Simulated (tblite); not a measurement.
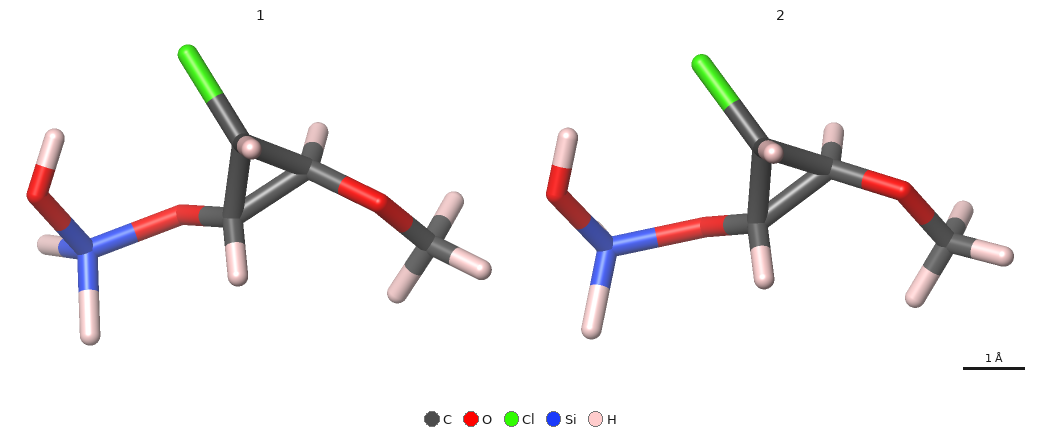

Two geometries of C$_{4}$H$_{9}$ClO$_{3}$Si, drawn at one scale. One is the start of a relaxation, the other its converged end. Style: stick. Shown at a tilt.

All numbers below come from GFN2-xTB geometry optimisation, gas phase in tblite. 

Q: Which geometry has the lower energy?

A: Structure 2 is the relaxed one. The energy falls by 0.409 eV in 79 geometry steps. The atom that moves furthest after the best rigid fit is an H atom (0.50 Å). Largest moves by element: H 0.50 Å, O 0.25 Å, Cl 0.19 Å, C 0.11 Å, Si 0.05 Å. Among the contacts that change: C–O 1.452 → 1.365 Å, C–O 1.454 → 1.386 Å, O–Si 1.658 → 1.618 Å, O–Si 1.671 → 1.643 Å. Among the angles between lasting bonds that change: O–Si–H 109.4° → 97.0°, C–O–Si 117.8° → 128.5°, O–Si–H 109.6° → 101.4°. Cost: 1 s on 1 thread of Intel(R) Xeon(R) Processor @ 2.70GHz, with other jobs on the host.
